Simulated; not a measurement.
# BPt2: further runs on a relaxed guess

Aim: for this structure of BPt2, repeat the electronic structure at other levels of theory and measure the bulk modulus from energies at several volumes.

Method: DFT PBE, scalar-relativistic, plane waves, PAW, unless a step names another level.

1 further run of the same task is left out (set aside as unsound or not needed).

### Step 1. The starting structure

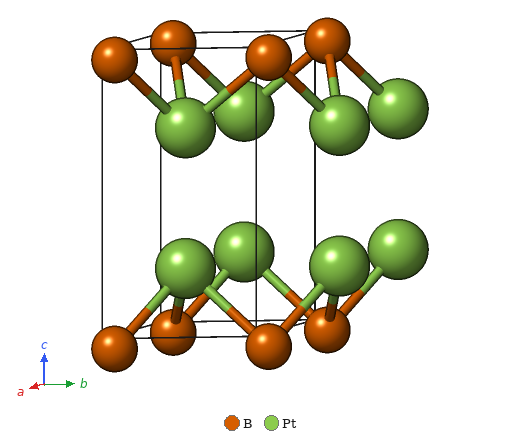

Start, viewed slightly off an axis; boron orange, platinum green. 2×2×1 cells are drawn. Atoms on the faces are drawn again on the opposite ones.

Structure file:

```
CELL_PARAMETERS angstrom
2.91623 0.00000 0.00000
-1.45812 2.52553 0.00000
0.00000 0.00000 5.45396
ATOMIC_POSITIONS crystal
B 0.66667 0.33333 0.00000
Pt 0.33333 0.66667 0.25655
Pt 0.33333 0.66667 0.74345
```

It is the end of an earlier relaxation with the same method, from a generated guess; it needn't be the stable form of this composition. At a tolerance of 0.05 Å it has space group P-6m2 (No. 187); it has 13.39 Å³/atom, an uncorrected energy of -0.18 eV/atom over the elements and, on its mesh, gap none (metal).

### Step 2. The same geometry with r2SCAN

input.yaml

```yaml
crystal:
  lattice:
    - [2.916233611, 0.0, 0.0]
    - [-1.4581168055, 2.5255323905, 0.0]
    - [0.0, 0.0, 5.4539558]
  atoms:
    - { symbol: B, position: [0.6666666667, 0.3333333333, 0.0] }
    - { symbol: Pt, position: [0.3333333333, 0.6666666667, 0.256548] }
    - { symbol: Pt, position: [0.3333333333, 0.6666666667, 0.743452] }
basis:
  ecutwfc: 500
kpoints:
  mp_grid: { grid: [18, 18, 8] }
  band_path:
    path:
      - [[0.0, 0.0, 0.0], [0.5, 0.0, 0.0], [0.33333333, 0.33333333, 0.0], [0.0, 0.0, 0.0], [0.0, 0.0, 0.5], [0.5, 0.0, 0.5], [0.33333333, 0.33333333, 0.5], [0.0, 0.0, 0.5]]
      - [[0.5, 0.0, 0.5], [0.5, 0.0, 0.0]]
      - [[0.33333333, 0.33333333, 0.5], [0.33333333, 0.33333333, 0.0]]
    npoints: 14
hamiltonian:
  xc: r2scan
scf:
  occupations: { method: gaussian, width: 0.1 }
  n_extra_bands: 7
output:
  forces: true
  stress: true
  eigenvalues: true
  populations: true
  dos: { projected: true, de: 0.02, nscf_kmesh: { grid: [22, 22, 10] } }
  bader: true
  write_density: true
  write_potential: true
  elf: true
  volumetric_format: npy
```

The run is started by

```sh
$ dft run input.yaml --threads 1 --pin off --max-ram 3072MiB --backend cpu --events-out ev --progress --plain --runs-dir out
```

The program printed:

```text
Warning: RAYON_NUM_THREADS=1 ignored (pool sized by the plan → 1); use --threads N
scf.n_extra_bands = 7 over 20 filled bands (N_el = 39.0): the run solves 27 bands
Engine: dft, aarch64-unknown-linux-gnu
Pseudopotentials: kind: paw
Pseudopotential: B, paw, valence charge 3, recommended cutoff 500 eV (meta_gga), B.paw
Pseudopotential: Pt, paw, valence charge 18, recommended cutoff 500 eV (meta_gga), Pt.paw
Functional definition: r2SCAN
  parameter k0 = 0.174
  parameter k1 = 0.065
  parameter a1 = 4.9479
  exchange = r2scan_x(k0 = k0, k1 = k1, a1 = a1)
  correlation = r2scan_c
Crystal: 3 atoms, lattice volume = 40.169 Å³
Basis set: ecut = 500 eV, 1027 PW (Γ), exchange–correlation on 96×96×160 points (64 copies of the dense FFT grid, shifted against one another)
Bands: 27, of which v1, the nominal top of the filled ones, is band 20 counted from 1 (19 counted from 0)
Symmetry: 12 space group operations
Space group: P-6m2 (ITA 187), of the structure as read, at distance tolerance 3.4e-5 Å
k-points: 185 of 2592 (time reversal used)
Non-local potential: B, projectors of the file, l = 0: 2, l = 1: 2, l = 2: 1
Non-local potential: Pt, projectors of the file, l = 0: 3, l = 1: 2, l = 2: 2, l = 3: 1
PAW form: soft (Blöchl's): semilocal exchange-correlation on the pseudo side does not see the compensation charge
PAW frozen core: B, regenerated for the run's functional (the file was generated under x = pbe(κ = 0.804, μ = 0.2195149727645171), c = pbe(β = 0.06672455060314922))
PAW frozen core: Pt, regenerated for the run's functional (the file was generated under x = pbe(κ = 0.804, μ = 0.2195149727645171), c = pbe(β = 0.06672455060314922))
PAW one-centre angular grid: B, 302 points (default); XC on 160 Gauss nodes
PAW one-centre angular grid: Pt, 590 points (default); XC on 160 Gauss nodes
Initial density: superposition of atomic densities (neutral atoms: chi_scale 0, normalization atom), corrected by the library's trained network
Initial wavefunctions: pseudopotential atomic-orbital guess
Functional: x = r2scan, c = r2scan; τ floored in thin density (d = 2e-4 eV/Å³)
SCF iter   1: F=—  HF=-25230.691575 eV  |F-HF|=—  |Δ(HF+E_count)|=         —  Δρ=1.51e-2  dr2=8.28e-2  dr2_τ=9.93e-2  ethr=1.77e-3  ⟨swp⟩=6.1  Hψ=21912  notcnv=0  defer=57
preconditioner: auto → Kerker (q_TF=auto, 2.715 Å⁻¹)  [metal: Δε(μ)=0.015 eV  Ē_g=12.290 eV  σ=0.100 eV  W_gap=0.08  n_scr=10 (ndim 8)  ℏωp=28.1 eV  f_vac=0.000  D(μ)=1.48/eV (n_scr^D=10)]
SCF iter   2: F=—  HF=-25230.726299 eV  |F-HF|=—  |Δ(HF+E_count)|=   3.47e-2  Δρ=6.70e-3  dr2=7.51e-3  dr2_τ=2.49e-3  ethr=2.12e-4  ⟨swp⟩=2.3  Hψ=9437  notcnv=0  defer=506
SCF iter   3: F=—  HF=-25230.728971 eV  |F-HF|=—  |Δ(HF+E_count)|=   2.67e-3  Δρ=2.77e-3  dr2=1.22e-3  dr2_τ=5.81e-5  ethr=1.92e-5  ⟨swp⟩=2.3  Hψ=6572  notcnv=0  defer=506
SCF iter   4: F=—  HF=-25230.729516 eV  |F-HF|=—  |Δ(HF+E_count)|=   5.44e-4  Δρ=4.38e-4  dr2=7.63e-5  dr2_τ=4.04e-6  ethr=3.13e-6  ⟨swp⟩=2.1  Hψ=6588  notcnv=0  defer=506
SCF iter   5: F=—  HF=-25230.729566 eV  |F-HF|=—  |Δ(HF+E_count)|=   5.00e-5  Δρ=1.41e-4  dr2=1.25e-5  dr2_τ=6.51e-7  ethr=1.96e-7  ⟨swp⟩=2.1  Hψ=6622  notcnv=0  defer=506
SCF iter   6: F=—  HF=-25230.729567 eV  |F-HF|=—  |Δ(HF+E_count)|=   1.59e-6  Δρ=4.31e-5  dr2=1.21e-6  dr2_τ=1.84e-8  ethr=3.21e-8  ⟨swp⟩=2.0  Hψ=6285  notcnv=0  defer=506
SCF iter   7: F=—  HF=-25230.729568 eV  |F-HF|=—  |Δ(HF+E_count)|=   3.52e-7  Δρ=1.27e-5  dr2=1.08e-7  dr2_τ=4.54e-9  ethr=3.10e-9  ⟨swp⟩=2.0  Hψ=6249  notcnv=0  defer=506
SCF iter   8: F=-25230.729568 eV  HF=-25230.729568 eV  |F-HF|=1.64e-9  |Δ(HF+E_count)|=   1.55e-8  Δρ=3.12e-6  dr2=3.74e-9  dr2_τ=2.42e-10  ethr=2.56e-10  ⟨swp⟩=12.8  Hψ=32418  notcnv=0
SCF 1 converged in 8 iterations: F = -25230.729568 eV  dr2 = 3.74e-9
NSCF: frozen V_eff on 129 k-points
NSCF: frozen V_eff on 312 k-points
SCF converged after 8 iterations
Free energy (F): -25230.729568 eV
Harris-Foulkes:  -25230.729568 eV  (|F-HF|=1.64e-9)
Internal energy: -25230.721718 eV  (E = F + TS)
E sigma→0 (E₀):  -25230.725643 eV
Entropy (-TS):   -0.007850 eV (-2.617 meV/atom)
Fermi energy:    18.988353 eV
--- Per-component energies (eV) ---
  E_band       = -419.751152
  E_kinetic    = 1321.557000
  E_local      = -3565.082180  (includes V_loc(G=0)·N_el)
  E_nonlocal   = 413.598125
  E_hartree    = 1339.720716
  E_xc         = -531.565254
  E_vxc        = -716.732001  (∫ρ·V_xc dr)
  E_paw        = -19039.384596  (= ΣΔE_a)
  E_vpaw       = -597.942636  (= ΣTr[D̂ρ^β])
  E_aug_tail   = 0.000283  (compensation charges beyond the density's cutoff)
  E_vtau       = 45.409950  (kinetic-family band-sum trace: ∫τ·v_τ [+ j·A + Jᵃ·Aᵃ] dr)
  E_ewald      = -5169.084381
  E_core_change = -0.481431  (= ΣΔE_core)
  E_smearing   = -0.007850  (= −TS)
  E_closure    = -0.000000  (closes the sum)
  Σ components = -25230.729568   (vs F -25230.729568, Δ=0.00e0)
--- Forces (eV/Å), atoms counted from 1 ---
  atom   1  B     -0.00000000     0.00000000     0.00000000
  atom   2  Pt     0.00000000    -0.00000000    -0.13105459
  atom   3  Pt     0.00000000     0.00000000     0.13105459
  max |Σ_I F_I| component: 1.50e-16 eV/Å
--- Stress (GPa, compression-positive) ---
       -3.575867       0.000000       0.000000
        0.000000      -3.575867       0.000000
        0.000000       0.000000      -5.239196
  P = ⅓ Tr σ = -4.1303 GPa (-41.303 kbar)
--- Band table (eV; the first three rows and the last of 185) ---
  k-point 0: bands = ["-81.8683", "-81.8505", "-35.7703", "-35.4232", "-35.3453", "-35.3453", "-35.3151", "-35.3151", "6.5152", "10.8758", "12.5577", "14.2438", "14.2438", "15.2731", "15.3628", "15.3628", "15.5582", "15.5582", "17.6618", "17.6618", "19.7886", "25.3554", "25.3554", "26.9413", "30.9457", "34.8844", "34.9845"]
  k-point 1: bands = ["-81.8677", "-81.8511", "-35.7580", "-35.4361", "-35.3442", "-35.3442", "-35.3163", "-35.3163", "6.5765", "10.7546", "12.6435", "14.2717", "14.2717", "15.1778", "15.3333", "15.3333", "15.6184", "15.6184", "17.5555", "17.5555", "19.9138", "25.4159", "25.4159", "26.6945", "31.0309", "34.3394", "35.1868"]
  k-point 2: bands = ["-81.8661", "-81.8528", "-35.7232", "-35.4720", "-35.3411", "-35.3411", "-35.3194", "-35.3194", "6.7359", "10.4648", "12.8757", "14.3447", "14.3447", "14.9009", "15.2618", "15.2618", "15.7893", "15.7893", "17.2717", "17.2717", "20.2630", "25.5594", "25.5594", "26.0822", "31.2576", "33.5337", "35.7639"]
  k-point 184: bands = ["-81.8487", "-81.8429", "-35.6028", "-35.5273", "-35.4971", "-35.4911", "-35.4906", "-35.4856", "10.1430", "12.0898", "13.1993", "13.3804", "14.4475", "14.5445", "15.4476", "15.5258", "15.6571", "15.8445", "18.8336", "21.7987", "22.2034", "22.4738", "23.2083", "25.0608", "30.3714", "32.0610", "32.3155"]
--- Löwdin populations: 3 sites ---
  site symbol       q [e]
     0      B      3.6506
     1     Pt     17.5650
     2     Pt     17.5650
  spilling = 0.005628 (of n_electrons = 39.000000)
--- Bader charges: 3 sites ---
  site symbol  charge [e]  shift [e]
     0      B      0.5171     0.0063
     1     Pt     -0.2586     0.0031
     2     Pt     -0.2586     0.0031
  estimated error of the sums over rays = 5.4e-4 e
```

Wall time 99 s (1 thread of Arm Neoverse V2, shared host); peak memory 0.58 GiB.

Per atom:

```csv
atom,Löwdin electrons,Bader charge (e),Bader volume (Å³)
B1,3.65,+0.52,5.8
Pt2,17.56,-0.26,17.2
Pt3,17.56,-0.26,17.2
```

The Löwdin counts miss 0.22 of the 39 electrons, which the atomic orbitals do not span, so they are no charges.

bands.tsv at the labelled points (eV, zero at the Fermi level; the bands nearest the Fermi level):

| point | band 16 | band 17 | band 18 | band 19 | band 20 | band 21 | band 22 | band 23 |
| --- | --- | --- | --- | --- | --- | --- | --- | --- |
| Γ | -3.63 | -3.43 | -3.43 | -1.33 | -1.33 | 0.80 | 6.37 | 6.37 |
| M | -1.77 | -0.98 | -0.72 | -0.58 | 0.05 | 1.41 | 3.45 | 4.42 |
| K | -2.55 | -2.52 | -0.91 | -0.30 | 1.61 | 1.94 | 4.40 | 5.33 |
| Γ | -3.63 | -3.43 | -3.43 | -1.33 | -1.33 | 0.80 | 6.37 | 6.37 |
| A | -3.85 | -2.70 | -2.70 | -2.37 | -2.37 | 1.93 | 6.13 | 6.77 |
| L | -2.95 | -0.95 | -0.85 | -0.83 | 0.43 | 0.79 | 3.18 | 5.66 |
| H | -3.46 | -3.33 | -3.14 | -0.15 | 2.81 | 3.21 | 3.48 | 4.22 |
| A | -3.85 | -2.70 | -2.70 | -2.37 | -2.37 | 1.93 | 6.13 | 6.77 |
| L | -2.95 | -0.95 | -0.85 | -0.83 | 0.43 | 0.79 | 3.18 | 5.66 |
| M | -1.77 | -0.98 | -0.72 | -0.58 | 0.05 | 1.41 | 3.45 | 4.42 |
| H | -3.46 | -3.33 | -3.14 | -0.15 | 2.81 | 3.21 | 3.48 | 4.22 |
| K | -2.55 | -2.52 | -0.91 | -0.30 | 1.61 | 1.94 | 4.40 | 5.33 |

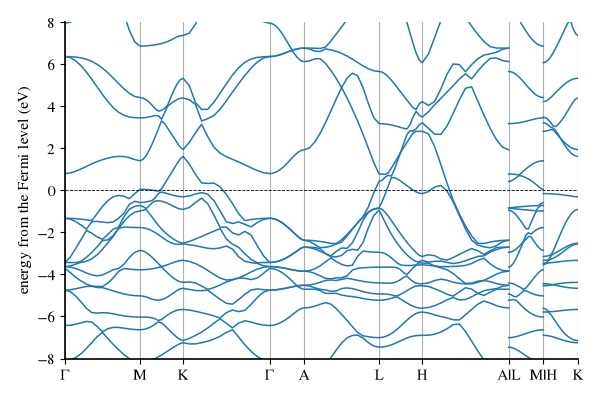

Bands along the path. Deeper bands lie below the window drawn.

Counts of states by energy window (eV from the Fermi level), total and by projection:

```
from  to  total  B 2p  Pt 6s  Pt 5d
  -8  -7   1.27  0.42   0.18   0.63
  -7  -6   2.51  0.58   0.17   1.71
  -6  -5   2.34  0.25   0.10   1.96
  -5  -4   4.28  0.30   0.15   3.74
  -4  -3   2.83  0.14   0.12   2.52
  -3  -2   3.82  0.14   0.13   3.45
  -2  -1   2.38  0.14   0.11   2.04
  -1   0   1.41  0.21   0.11   0.98
   0   1   0.81  0.18   0.07   0.48
   1   2   0.67  0.18   0.06   0.31
   2   3   1.02  0.30   0.15   0.36
   3   4   1.19  0.30   0.36   0.27
   4   5   1.50  0.61   0.24   0.33
   5   6   1.22  0.71   0.10   0.25
```

Below -8 eV lie 18 or so more states.

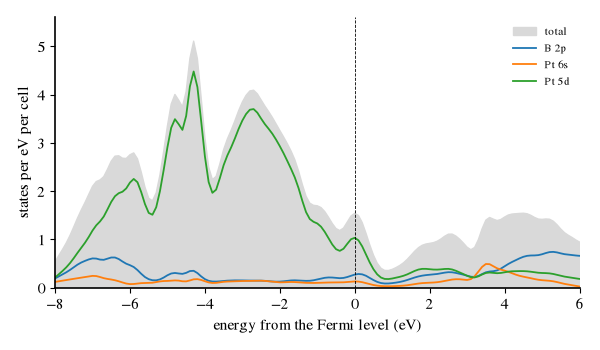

Total and projected density of states, smoothed over about 0.40 eV.

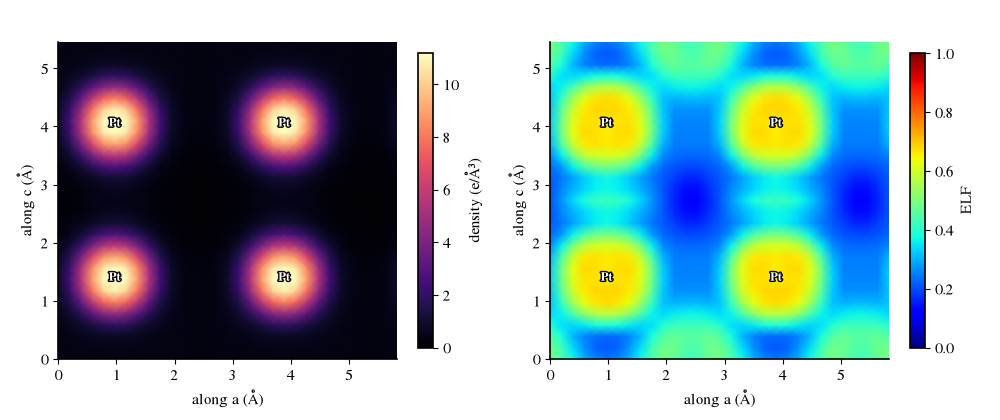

Density (left) and ELF (right) in a lattice plane of the grid's cell (edges 2.92 and 5.45 Å, at 0.667 of the third edge), which holds Pt. Only atoms in the plane are labelled. Both are smooth fields of the valence electrons: close to the nuclei they are not physical.

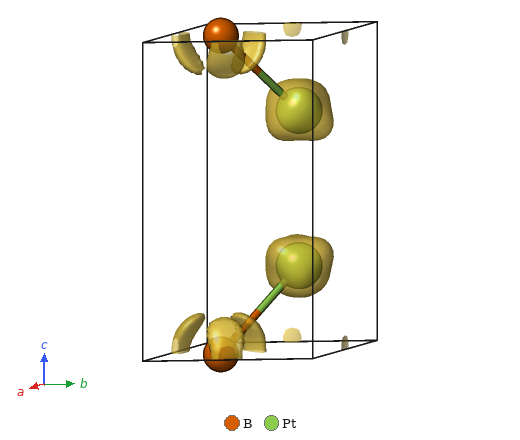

Surface of ELF = 0.63, drawn in one cell.

The highest ELF values outside the cores: 0.69 on the B–Pt line, 0.8 Å from B.

### Step 3. Comparison of the levels of theory

```csv
level,gap (eV),pressure (GPa),CPU time,against the first
PBE,0.00,0.0,62 s,× 1
r2SCAN,0.00,-4.1,99 s,× 1.6
```

All at the geometry relaxed with the first.

[end of part 1 of 3]
